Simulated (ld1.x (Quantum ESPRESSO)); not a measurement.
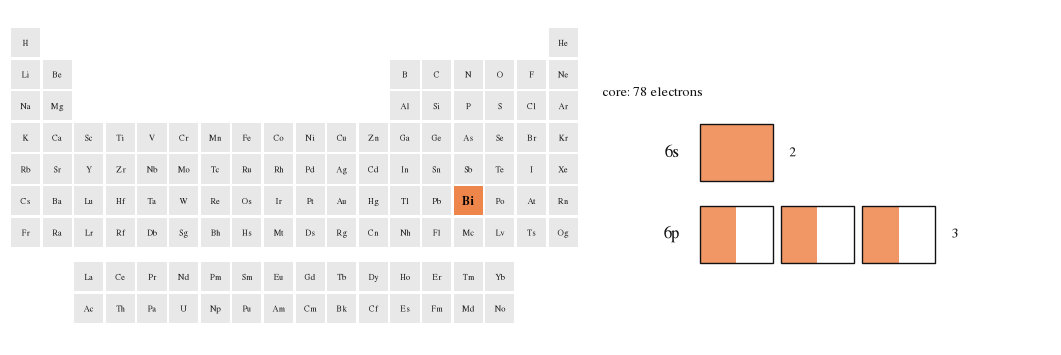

*Left, the place of bismuth in the periodic table; right, the valence shells of the reference configuration: a box for each of the 2l + 1 orbitals, shaded by the share of the shell that is filled, with the electron count at the right.*

## Bi: pseudopotential generation (part 1 of 2)

- system: bismuth (Bi, Z = 83), core [Xe] 4f14 5d10, reference valence 6s2 6p3, valence charge 5.
- method: TM potential, PBE, scalar-relativistic, made with ld1.x (Quantum ESPRESSO) 7.5

The input:
```
 &input
   title='Bi', zed=83., rel=1, dft='PBE', iswitch=3,
   config='[Xe] 4f14 5d10 6s2 6p3 6d-2',
   nld=3, rlderiv=2.55, eminld=-3.0, emaxld=5.0, deld=0.02
 /
 &inputp
   pseudotype=2, tm=.true., lloc=0,
   nlcc=.false.,
   file_pseudopw='Bi.UPF', file_wfcaegen='ae.wfc', file_wfcncgen='nc.wfc', file_beta='beta', file_chi='chi'
 /
3
6P  2  1   3.00   0.00  2.15  2.15  0.0
6D  3  2  -2.00   0.05  2.35  2.35  0.0
6S  1  0   2.00   0.00  1.40  1.40  0.0
 &test
   configts(1)='6s2 6p3'
 /
```

Input of the test run:
```
 &input
   title='Bi', zed=83., rel=1, dft='PBE', iswitch=2,
   config='[Xe] 4f14 5d10 6s2 6p3 6d-2'
 /
 &test
   file_pseudo='Bi.UPF', nconf=8,
   configts(1)='6s2 6p3',
   configts(2)='6s2 6p2',
   configts(3)='6s2 6p1',
   configts(4)='6s2 6p0',
   configts(5)='6s2 6p3.3',
   configts(6)='6s0 6p5',
   configts(7)='6s1 6p0',
   configts(8)='6s2 6p2.5'
 /
```

Launched with:
```bash
ld1.x < Bi.in > Bi.out
```

The program's output:
```
     Program LD1 v.7.5
     --------------------------- All-electron run ----------------------------

     Bi
     scalar relativistic calculation

     atomic number is 83.00
     dft =PBE   lsd =0 sic =0 latt =0  beta=0.20 tr2=1.0E-14
     Exchange-correlation= PBE
                           (   1   4   3   4   0   0   0)
     mesh =1283 r(mesh) = 100.09897 a.u. xmin = -7.00 dx = 0.01250
     1 Ry =  13.60569312 eV, c = 137.03599908

     n l     nl                  e(Ry)          e(Ha)          e(eV)
     1 0     1S 1( 2.00)     -6665.5073     -3332.7537    -90688.8472
     2 0     2S 1( 2.00)     -1197.5885      -598.7943    -16294.0217
     2 1     2P 1( 6.00)     -1024.1629      -512.0815    -13934.4465
     3 0     3S 1( 2.00)      -289.0843      -144.5421     -3933.1922
     3 1     3P 1( 6.00)      -239.5522      -119.7761     -3259.2741
     4 0     4S 1( 2.00)       -66.3549       -33.1775      -902.8047
     4 1     4P 1( 6.00)       -50.1307       -25.0653      -682.0624
     3 2     3D 1(10.00)      -189.8837       -94.9419     -2583.5000
     5 0     5S 1( 2.00)       -11.5973        -5.7987      -157.7897
     5 1     5P 1( 6.00)        -7.0454        -3.5227       -95.8579
     4 2     4D 1(10.00)       -31.6089       -15.8044      -430.0605
     4 3     4F 1(14.00)       -11.2154        -5.6077      -152.5933
     5 2     5D 1(10.00)        -1.9905        -0.9953       -27.0822
     6 0     6S 1( 2.00)        -1.0640        -0.5320       -14.4766
     6 1     6P 1( 3.00)        -0.3359        -0.1680        -4.5707

     final scf error:  3.7E-15 reached in  29 iterations

     Etot =  -43061.551493 Ry,  -21530.775746 Ha, -585882.255012 eV

     Ekin =   48864.622193 Ry,   24432.311096 Ha,  664837.054127 eV
     Encl = -107661.855134 Ry,  -53830.927567 Ha,-1464814.162009 eV
     Eh   =   16524.784288 Ry,    8262.392144 Ha,  224831.143949 eV
     Exc  =    -789.102840 Ry,    -394.551420 Ha,  -10736.291080 eV

     normalization and overlap integrals

     s(1S/1S) =  1.000000  <r> =   0.0158  <r2> =    0.0003  r(max) =   0.0096
     s(2S/2S) =  1.000000  <r> =   0.0665  <r2> =    0.0052  r(max) =   0.0561
     s(2P/2P) =  1.000000  <r> =   0.0605  <r2> =    0.0045  r(max) =   0.0471
     s(3S/3S) =  1.000000  <r> =   0.1716  <r2> =    0.0337  r(max) =   0.1582
     s(3P/3P) =  1.000000  <r> =   0.1737  <r2> =    0.0350  r(max) =   0.1582
     s(4S/4S) =  1.000000  <r> =   0.3770  <r2> =    0.1603  r(max) =   0.3565
     s(4P/4P) =  1.000000  <r> =   0.4026  <r2> =    0.1841  r(max) =   0.3748
     s(3D/3D) =  1.000000  <r> =   0.1575  <r2> =    0.0290  r(max) =   0.1295
     s(5S/5S) =  1.000000  <r> =   0.8309  <r2> =    0.7730  r(max) =   0.7739
     s(5P/5P) =  1.000000  <r> =   0.9481  <r2> =    1.0130  r(max) =   0.8553
     s(4D/4D) =  1.000000  <r> =   0.4225  <r2> =    0.2059  r(max) =   0.3795
     s(4F/4F) =  1.000000  <r> =   0.4410  <r2> =    0.2322  r(max) =   0.3434
     s(5D/5D) =  1.000000  <r> =   1.2346  <r2> =    1.7660  r(max) =   1.0316
     s(6S/6S) =  1.000000  <r> =   2.1725  <r2> =    5.3476  r(max) =   1.8798
     s(6P/6P) =  1.000000  <r> =   3.0603  <r2> =   10.8777  r(max) =   2.4441

     ------------------------ End of All-electron run ------------------------

     --------------------- Generating NC pseudopotential ---------------------

      Generating local pot.: lloc=0, matching radius rcloc =   1.4000

      Wfc   6P  rcut= 2.130  Using Troullier-Martins method

      Wfc   6D  rcut= 2.354  Using Troullier-Martins method

     ------------------- End of pseudopotential generation -------------------

     --------------------------- All-electron run ----------------------------

     Bi
     scalar relativistic calculation

     atomic number is 83.00
     dft =PBE   lsd =0 sic =0 latt =0  beta=0.20 tr2=1.0E-14
     Exchange-correlation= PBE
                           (   1   4   3   4   0   0   0)
     mesh =1283 r(mesh) = 100.09897 a.u. xmin = -7.00 dx = 0.01250
     1 Ry =  13.60569312 eV, c = 137.03599908

     n l     nl                  e(Ry)          e(Ha)          e(eV)
     1 0     1S 1( 2.00)     -6665.5073     -3332.7537    -90688.8472
     2 0     2S 1( 2.00)     -1197.5885      -598.7943    -16294.0217
     2 1     2P 1( 6.00)     -1024.1629      -512.0815    -13934.4465
     3 0     3S 1( 2.00)      -289.0843      -144.5421     -3933.1922
     3 1     3P 1( 6.00)      -239.5522      -119.7761     -3259.2741
     4 0     4S 1( 2.00)       -66.3549       -33.1775      -902.8047
     4 1     4P 1( 6.00)       -50.1307       -25.0653      -682.0624
     3 2     3D 1(10.00)      -189.8837       -94.9419     -2583.5000
     5 0     5S 1( 2.00)       -11.5973        -5.7987      -157.7897
     5 1     5P 1( 6.00)        -7.0454        -3.5227       -95.8579
     4 2     4D 1(10.00)       -31.6089       -15.8044      -430.0605
     4 3     4F 1(14.00)       -11.2154        -5.6077      -152.5933
     5 2     5D 1(10.00)        -1.9905        -0.9953       -27.0822
     6 0     6S 1( 2.00)        -1.0640        -0.5320       -14.4766
     6 1     6P 1( 3.00)        -0.3359        -0.1680        -4.5707

     final scf error:  3.7E-15 reached in  29 iterations

     Etot =  -43061.551493 Ry,  -21530.775746 Ha, -585882.255012 eV

     Ekin =   48864.622193 Ry,   24432.311096 Ha,  664837.054127 eV
     Encl = -107661.855134 Ry,  -53830.927567 Ha,-1464814.162009 eV
     Eh   =   16524.784288 Ry,    8262.392144 Ha,  224831.143949 eV
     Exc  =    -789.102840 Ry,    -394.551420 Ha,  -10736.291080 eV

     normalization and overlap integrals

     s(1S/1S) =  1.000000  <r> =   0.0158  <r2> =    0.0003  r(max) =   0.0096
     s(2S/2S) =  1.000000  <r> =   0.0665  <r2> =    0.0052  r(max) =   0.0561
     s(2P/2P) =  1.000000  <r> =   0.0605  <r2> =    0.0045  r(max) =   0.0471
     s(3S/3S) =  1.000000  <r> =   0.1716  <r2> =    0.0337  r(max) =   0.1582
     s(3P/3P) =  1.000000  <r> =   0.1737  <r2> =    0.0350  r(max) =   0.1582
     s(4S/4S) =  1.000000  <r> =   0.3770  <r2> =    0.1603  r(max) =   0.3565
     s(4P/4P) =  1.000000  <r> =   0.4026  <r2> =    0.1841  r(max) =   0.3748
     s(3D/3D) =  1.000000  <r> =   0.1575  <r2> =    0.0290  r(max) =   0.1295
     s(5S/5S) =  1.000000  <r> =   0.8309  <r2> =    0.7730  r(max) =   0.7739
     s(5P/5P) =  1.000000  <r> =   0.9481  <r2> =    1.0130  r(max) =   0.8553
     s(4D/4D) =  1.000000  <r> =   0.4225  <r2> =    0.2059  r(max) =   0.3795
     s(4F/4F) =  1.000000  <r> =   0.4410  <r2> =    0.2322  r(max) =   0.3434
     s(5D/5D) =  1.000000  <r> =   1.2346  <r2> =    1.7660  r(max) =   1.0316
     s(6S/6S) =  1.000000  <r> =   2.1725  <r2> =    5.3476  r(max) =   1.8798
     s(6P/6P) =  1.000000  <r> =   3.0603  <r2> =   10.8777  r(max) =   2.4441

     ------------------------ End of All-electron run ------------------------

     Computing logarithmic derivative in   2.55341
     Computing logarithmic derivative in   2.55341
     Computing the partial wave expansion
       no projector for channel:   0
     R is outside the sphere for l=    1 j= 0.00
     R is outside the sphere for l=    2 j= 0.00

     ---------------------- Testing the pseudopotential ----------------------

     Bi
     scalar relativistic calculation

     atomic number is 83.00   valence charge is  5.00
     dft =PBE   lsd =0 sic =0 latt =0  beta=0.20 tr2=1.0E-14
     mesh =1283 r(mesh) = 100.09897 xmin = -7.00 dx = 0.01250

     n l     nl             e AE (Ry)        e PS (Ry)    De AE-PS (Ry)
     1 0     6S   1( 2.00)       -1.06401       -1.06399       -0.00002
     2 1     6P   1( 3.00)       -0.33594       -0.33594       -0.00000

     eps = 3.1E-15  iter = 23

     Etot =  -43061.551493 Ry,  -21530.775746 Ha, -585882.255012 eV
     Etotps =   -10.801196 Ry,      -5.400598 Ha,    -146.957755 eV

     Ekin =       4.087132 Ry,       2.043566 Ha,      55.608270 eV
     Encl =     -21.022957 Ry,     -10.511479 Ha,    -286.031902 eV
     Ehrt =       8.382241 Ry,       4.191121 Ha,     114.046205 eV
     Ecxc =      -2.479213 Ry,      -1.239607 Ha,     -33.731418 eV
     Epseu=       0.231601 Ry,       0.115800 Ha,       3.151089 eV

     ---------------------- End of pseudopotential test ----------------------
```

Output of the test run (extracts):
```
     ---------------------- Testing the pseudopotential ----------------------

     Bi
     scalar relativistic calculation

     atomic number is 83.00   valence charge is  5.00
     dft =PBE   lsd =0 sic =0 latt =0  beta=0.20 tr2=1.0E-14
     mesh =1283 r(mesh) = 100.09897 xmin = -7.00 dx = 0.01250

     n l     nl             e AE (Ry)        e PS (Ry)    De AE-PS (Ry)
     1 0     6S   1( 2.00)       -1.06401       -1.06399       -0.00002
     2 1     6P   1( 3.00)       -0.33594       -0.33594       -0.00000

     eps = 3.1E-15  iter = 23

     Etot =  -43061.551493 Ry,  -21530.775746 Ha, -585882.255013 eV
     Etotps =   -10.801196 Ry,      -5.400598 Ha,    -146.957755 eV

     Ekin =       4.087132 Ry,       2.043566 Ha,      55.608270 eV
     Encl =     -21.022957 Ry,     -10.511479 Ha,    -286.031902 eV
     Ehrt =       8.382241 Ry,       4.191121 Ha,     114.046205 eV
     Ecxc =      -2.479213 Ry,      -1.239607 Ha,     -33.731418 eV
     Epseu=       0.231601 Ry,       0.115800 Ha,       3.151089 eV

     ---------------------- End of pseudopotential test ----------------------

     ---------------------- Testing the pseudopotential ----------------------

     Bi
     scalar relativistic calculation

     atomic number is 83.00   valence charge is  5.00
     dft =PBE   lsd =0 sic =0 latt =0  beta=0.20 tr2=1.0E-14
     mesh =1283 r(mesh) = 100.09897 xmin = -7.00 dx = 0.01250

     n l     nl             e AE (Ry)        e PS (Ry)    De AE-PS (Ry)
     1 0     6S   1( 2.00)       -1.62502       -1.62569        0.00067
     2 1     6P   1( 2.00)       -0.84073       -0.84003       -0.00070

     eps = 7.4E-15  iter = 30

     Etot =  -43060.969920 Ry,  -21530.484960 Ha, -585874.342311 eV
     Etotps =   -10.219625 Ry,      -5.109812 Ha,    -139.045081 eV
     dEtot_ae =       0.581573 Ry
     dEtot_ps =       0.581571 Ry,   Delta E=       0.000002 Ry

     Ekin =       3.868424 Ry,       1.934212 Ha,      52.632594 eV
     Encl =     -18.104145 Ry,      -9.052073 Ha,    -246.319447 eV
     Ehrt =       5.874716 Ry,       2.937358 Ha,      79.929588 eV
     Ecxc =      -2.046395 Ry,      -1.023198 Ha,     -27.842626 eV
     Epseu=       0.187775 Ry,       0.093888 Ha,       2.554810 eV

     ---------------------- End of pseudopotential test ----------------------

     ---------------------- Testing the pseudopotential ----------------------

     Bi
     scalar relativistic calculation

     atomic number is 83.00   valence charge is  5.00
     dft =PBE   lsd =0 sic =0 latt =0  beta=0.20 tr2=1.0E-14
     mesh =1283 r(mesh) = 100.09897 xmin = -7.00 dx = 0.01250

     n l     nl             e AE (Ry)        e PS (Ry)    De AE-PS (Ry)
     1 0     6S   1( 2.00)       -2.25679       -2.25701        0.00022
     2 1     6P   1( 1.00)       -1.41074       -1.40637       -0.00437

     eps = 7.4E-15  iter = 22

     Etot =  -43059.849300 Ry,  -21529.924650 Ha, -585859.095501 eV
     Etotps =    -9.100514 Ry,      -4.550257 Ha,    -123.818797 eV
     dEtot_ae =       1.702193 Ry
     dEtot_ps =       1.700682 Ry,   Delta E=       0.001511 Ry

     Ekin =       3.517127 Ry,       1.758564 Ha,      47.852957 eV
     Encl =     -14.785795 Ry,      -7.392897 Ha,    -201.170985 eV
     Ehrt =       3.623582 Ry,       1.811791 Ha,      49.301344 eV
     Ecxc =      -1.566257 Ry,      -0.783129 Ha,     -21.310013 eV
     Epseu=       0.110829 Ry,       0.055414 Ha,       1.507900 eV

     ---------------------- End of pseudopotential test ----------------------

     ---------------------- Testing the pseudopotential ----------------------

     Bi
     scalar relativistic calculation

     atomic number is 83.00   valence charge is  5.00
     dft =PBE   lsd =0 sic =0 latt =0  beta=0.20 tr2=1.0E-14
     mesh =1283 r(mesh) = 100.09897 xmin = -7.00 dx = 0.01250

     n l     nl             e AE (Ry)        e PS (Ry)    De AE-PS (Ry)
     1 0     6S   1( 2.00)       -2.93979       -2.93077       -0.00902  !
     2 1     6P   1( 0.00)       -2.02934       -2.00898       -0.02036  !

     eps = 2.9E-15  iter = 22

     Etot =  -43058.133641 Ry,  -21529.066820 Ha, -585835.752762 eV
     Etotps =    -7.394657 Ry,      -3.697329 Ha,    -100.609436 eV
     dEtot_ae =       3.417852 Ry
     dEtot_ps =       3.406539 Ry,   Delta E=       0.011314 Ry

     Ekin =       3.080237 Ry,       1.540119 Ha,      41.908763 eV
     Encl =     -11.223284 Ry,      -5.611642 Ha,    -152.700560 eV
     Ehrt =       1.836015 Ry,       0.918007 Ha,      24.980250 eV
     Ecxc =      -1.087625 Ry,      -0.543812 Ha,     -14.797889 eV

     ---------------------- End of pseudopotential test ----------------------
```

(Continued in part 2.) Outcome of the run: generated, with a ghost state.

The calculation behind this took 1.8 s on one thread (processor not recorded).
